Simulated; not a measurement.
# Nb3As2: one candidate of a structure search

Where does this trial cell of Nb3As2 go when cell and atoms are let free?

Program: an electronic-structure code. Level of theory: DFT PBE, scalar-relativistic, plane waves, PAW. These are calculated values, not measurements.

### Step 1. Starting point

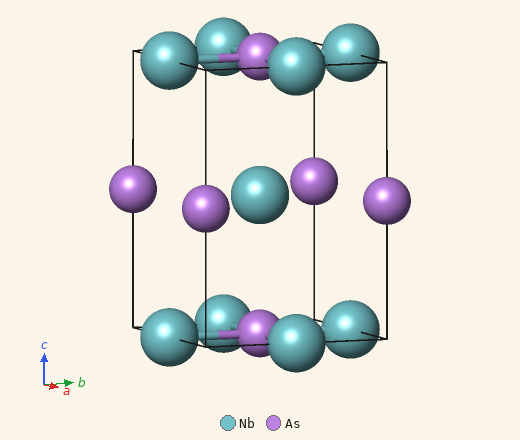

Start, viewed slightly off an axis; niobium teal, arsenic purple. Atoms on the faces are drawn again on the opposite ones.

Coordinates:

```
CELL_PARAMETERS angstrom
4.32024 0.00000 0.00000
0.00000 4.32024 0.00000
0.00000 0.00000 6.16236
ATOMIC_POSITIONS crystal
Nb 0.00000 0.50000 0.00000
Nb 0.50000 0.00000 0.00000
Nb 0.50000 0.50000 0.50000
As 0.50000 0.50000 0.00000
As 0.00000 0.00000 0.50000
```

Recipe of the guess: random cell by space group and Wyckoff sites (P4/mmm, No. 123). Its size is a rough estimate.

### Step 2. A first look at the guess

Contents of input.yaml:

```yaml
crystal:
  lattice:
    - [4.32024418, 0.0, 0.0]
    - [0.0, 4.32024418, 0.0]
    - [0.0, 0.0, 6.1623614]
  atoms:
    - { symbol: Nb, position: [0.0, 0.5, 0.0] }
    - { symbol: Nb, position: [0.5, 0.0, 0.0] }
    - { symbol: Nb, position: [0.5, 0.5, 0.5] }
    - { symbol: As, position: [0.5, 0.5, 0.0] }
    - { symbol: As, position: [0.0, 0.0, 0.5] }
basis:
  ecutwfc: 420
kpoints:
  mp_grid: { grid: [4, 4, 4] }
hamiltonian:
  xc: pbe
scf:
  occupations: { method: gaussian, width: 0.1 }
  lower_state_search: "off"
output:
  forces: true
  stress: true
  eigenvalues: true
```

The run is started by

```sh
> dft run input.yaml --threads 1 --pin off --max-ram 2560MiB --backend cpu --events-out ev --progress --plain --runs-dir out
```

Log (excerpt; [...] marks lines left out):

```text
Warning: RAYON_NUM_THREADS=1 ignored (pool sized by the plan → 1); use --threads N
[...]
Pseudopotentials: kind: paw
Pseudopotential: Nb, paw, valence charge 13, recommended cutoff 420 eV (normal), Nb.paw
Pseudopotential: As, paw, valence charge 15, recommended cutoff 420 eV (normal), As.paw
Functional definition: PBE
[...]
Crystal: 5 atoms, lattice volume = 115.017 Å³
Basis set: ecut = 420 eV, 2245 PW (Γ), exchange–correlation on 60×60×90 points (8 copies of the dense FFT grid, shifted against one another)
Bands: 42, of which v1, the nominal top of the filled ones, is band 35 counted from 1 (34 counted from 0)
Symmetry: 16 space group operations
Space group: P4/mmm (ITA 123), of the structure as read, at distance tolerance 4.9e-5 Å
[...]
SCF converged after 8 iterations
Free energy (F): -23360.781551 eV
[...]
E sigma→0 (E₀):  -23360.769656 eV
Entropy (-TS):   -0.023790 eV (-4.758 meV/atom)
Fermi energy:    11.940940 eV
[...]
--- Forces (eV/Å), atoms counted from 1 ---
  atom   1  Nb     0.00000000     0.00000000     0.00000000
  atom   2  Nb     0.00000000    -0.00000000     0.00000000
  atom   3  Nb    -0.00000000    -0.00000000     0.00000000
  atom   4  As    -0.00000000     0.00000000     0.00000000
  atom   5  As     0.00000000     0.00000000     0.00000000
[...]
--- Stress (GPa, compression-positive) ---
       29.222633       0.000000       0.000000
        0.000000      29.222633       0.000000
        0.000000       0.000000     -21.727514
  P = ⅓ Tr σ = 12.2393 GPa (122.393 kbar)
--- Band table (eV; the first three rows and the last of 18) ---
[...]
```

Run time: 3.5 s. Hardware: 1 thread of Intel Xeon Platinum 8375C at 2.90GHz (Ice Lake), shared host; peak memory 0.46 GiB.

The probe gives pressure 12.2 GPa, largest force 0.00 eV/Å, gap on this mesh none (metal). A cheap, loose relaxation comes first.

[end of part 1 of 4]
